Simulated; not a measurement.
**TaBrF4: what a guessed cell relaxes into**

Aim: relax a trial structure of TaBrF4 and see where it ends.

Method: DFT PBE, scalar-relativistic, plane waves, PAW.

## Step 1: The structure to begin with

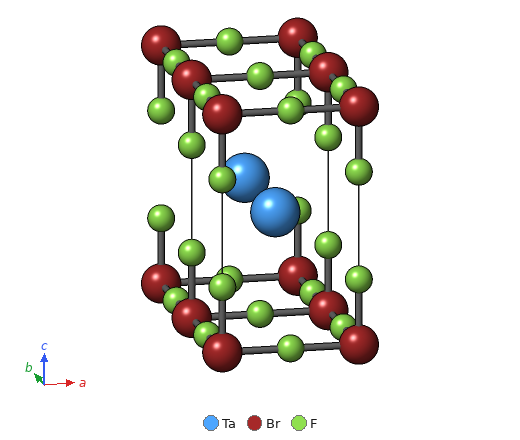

The starting structure, seen slightly off an axis (tantalum blue, bromine red, fluorine green). 1×2×1 cells are drawn. Atoms on the faces are drawn again on the opposite ones.

As a file:

```cif
data_structure
_symmetry_space_group_name_H-M 'P 1'
_symmetry_Int_Tables_number 1
_cell_length_a 3.6895
_cell_length_b 3.6895
_cell_length_c 6.4845
_cell_angle_alpha 90.000
_cell_angle_beta 90.000
_cell_angle_gamma 90.000
_cell_volume 88.27
loop_
_atom_site_label
_atom_site_type_symbol
_atom_site_fract_x
_atom_site_fract_y
_atom_site_fract_z
_atom_site_occupancy
Ta1 Ta 0.50000 0.50000 0.50000 1
Br1 Br 0.00000 0.00000 0.00000 1
F1 F 0.50000 0.00000 0.00000 1
F2 F 0.00000 0.50000 0.00000 1
F3 F 0.00000 0.00000 0.27370 1
F4 F 0.00000 0.00000 0.72630 1
```

The cell is invented: species swapped into a database cell of AlTlF4 (P4/mmm, No. 123), with Br on the Al sites and Ta on the Tl sites. Its size is a rough estimate.

## Step 2: Probe: one point on a coarse mesh

input.yaml

```yaml
crystal:
  lattice:
    - [3.68948313, 0.0, 0.0]
    - [0.0, 3.68948313, 0.0]
    - [0.0, 0.0, 6.48450032]
  atoms:
    - { symbol: Ta, position: [0.5, 0.5, 0.5] }
    - { symbol: Br, position: [0.0, 0.0, 0.0] }
    - { symbol: F, position: [0.5, 0.0, 0.0] }
    - { symbol: F, position: [0.0, 0.5, 0.0] }
    - { symbol: F, position: [0.0, 0.0, 0.2737] }
    - { symbol: F, position: [0.0, 0.0, 0.7263] }
basis:
  ecutwfc: 420
kpoints:
  mp_grid: { grid: [6, 6, 4] }
hamiltonian:
  xc: pbe
scf:
  occupations: { method: gaussian, width: 0.1 }
  lower_state_search: "off"
output:
  forces: true
  stress: true
  eigenvalues: true
```

Run with:

```bash
> dft run input.yaml --threads 1 --pin off --max-ram 2560MiB --backend cpu --events-out ev --progress --plain --runs-dir out
```

Output (excerpt; [...] marks lines left out):

```text
Warning: RAYON_NUM_THREADS=1 ignored (pool sized by the plan → 1); use --threads N
[...]
Pseudopotentials: kind: paw
Pseudopotential: Ta, paw, valence charge 13, recommended cutoff 420 eV (normal), Ta.paw
Pseudopotential: Br, paw, valence charge 7, recommended cutoff 420 eV (normal), Br.paw
Pseudopotential: F, paw, valence charge 7, recommended cutoff 420 eV (normal), F.paw
Functional definition: PBE
[...]
Crystal: 6 atoms, lattice volume = 88.269 Å³
Basis set: ecut = 420 eV, 1749 PW (Γ), exchange–correlation on 50×50×90 points (8 copies of the dense FFT grid, shifted against one another)
Bands: 30, of which v1, the nominal top of the filled ones, is band 24 counted from 1 (23 counted from 0)
Symmetry: 16 space group operations
[...]
SCF converged after 11 iterations
Free energy (F): -15931.574444 eV
[...]
E sigma→0 (E₀):  -15931.547231 eV
Entropy (-TS):   -0.054425 eV (-9.071 meV/atom)
Fermi energy:    9.006745 eV
[...]
--- Forces (eV/Å), atoms counted from 1 ---
  atom   1  Ta    -0.00000000     0.00000000     0.00000000
  atom   2  Br    -0.00000000    -0.00000000     0.00000000
  atom   3  F      0.00000000    -0.00000000     0.00000000
  atom   4  F      0.00000000    -0.00000000     0.00000000
  atom   5  F      0.00000000     0.00000000     4.14308042
  atom   6  F      0.00000000     0.00000000    -4.14308042
[...]
--- Stress (GPa, compression-positive) ---
       39.090605       0.000000       0.000000
        0.000000      39.090605       0.000000
        0.000000       0.000000      35.698517
  P = ⅓ Tr σ = 37.9599 GPa (379.599 kbar)
--- Band table (eV; the first three rows and the last of 30) ---
[...]
```

It took 4.1 s on 1 thread of Intel Xeon Platinum 8488C (Sapphire Rapids), shared host; peak memory 0.4 GiB.

The probe gives pressure 38.0 GPa, largest force 4.14 eV/Å, gap on this mesh none (metal). A guess like this is first relaxed loosely on the coarse mesh.

## Step 3: Spin check on a coarse mesh

input.yaml, as its differences from that of step 2:

```diff
@@ -6,3 +6,3 @@
   atoms:
-    - { symbol: Ta, position: [0.5, 0.5, 0.5] }
+    - { symbol: Ta, position: [0.5, 0.5, 0.5], spin: 1.0 }
     - { symbol: Br, position: [0.0, 0.0, 0.0] }
@@ -25 +25,4 @@
   eigenvalues: true
+  populations: true
+magnetization:
+  spin_polarized: true
```

Run with:

```bash
> dft run input.yaml --threads 1 --pin off --max-ram 2560MiB --backend cpu --events-out ev --progress --plain --runs-dir out
```

Output (excerpt; [...] marks lines left out):

```text
[...]
SCF converged after 21 iterations
Magnetization: 2.5594 μB (25.2797 up, 22.7203 down)
Absolute magnetization: 2.5595 μB (∫|ρ↑−ρ↓|, with the PAW one-centre terms)
Spin contamination: 0.0283 ħ² per cell (⟨S²⟩ above its minimum at these occupations)
[...]
        0.000000       0.000000      35.207446
  P = ⅓ Tr σ = 39.4656 GPa (394.656 kbar)
--- Band table (eV; the first three rows and the last of 60) ---
[...]
--- Löwdin populations: 6 sites ---
  site symbol       q [e]    m [muB]
     0     Ta     12.6746     2.3909
     1     Br      5.1511     0.0634
     2      F      7.4498     0.0169
     3      F      7.4498     0.0169
     4      F      7.4542     0.0244
     5      F      7.4542     0.0244
  spilling = 0.007630 (of n_electrons = 48.000000)
```

It took 15 s on 1 thread of Intel Xeon Platinum 8488C (Sapphire Rapids), shared host; peak memory 0.48 GiB.

By site:

| atom | moment in the atom's sphere (μB) | Löwdin electrons |
| --- | --- | --- |
| Ta1 | 1.61 | 12.67 |
| Br2 | 0.03 | 5.15 |
| F3 | 0.02 | 7.45 |
| F4 | 0.02 | 7.45 |
| F5 | 0.03 | 7.45 |
| F6 | 0.03 | 7.45 |

The Löwdin counts miss 0.37 of the 48 electrons, which the atomic orbitals do not span, so they are no charges.

The same cell is solved with trial moments on Ta. The largest site moment that stays is 1.61 μB and the cell's total 2.56 μB. The workflow keeps spin only above 0.25 μB on a site, so spin is kept from here on.

(Continued in part 2 of 4.)
